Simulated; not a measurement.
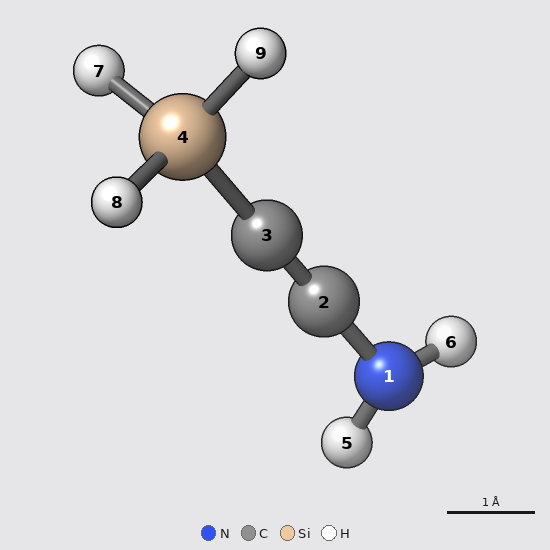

Numbered structure. The geometry was computed by an optimisation with PBE0-D4/def2-TZVP. No frequency run is at hand to confirm it as a minimum.

**What is the geometry at C2?**

C2 has 2 neighbours (N1 at 1.33, C3 at 1.21 Å); the arrangement is linear.

**What is the geometry at Si4?**

Si4 has 4 neighbours (C3 at 1.81, H7 at 1.49, H8 at 1.49, H9 at 1.49 Å); the arrangement is tetrahedral.

**What is the geometry at C3?**

C3 has 2 neighbours (C2 at 1.21, Si4 at 1.81 Å); the arrangement is linear.

The PBE0-D4/def2-TZVP run behind this (9 atoms in its input) took 24 s of wall time on 2 threads of Intel Xeon Platinum 8175M. The host was shared with other jobs. The program was a development build.
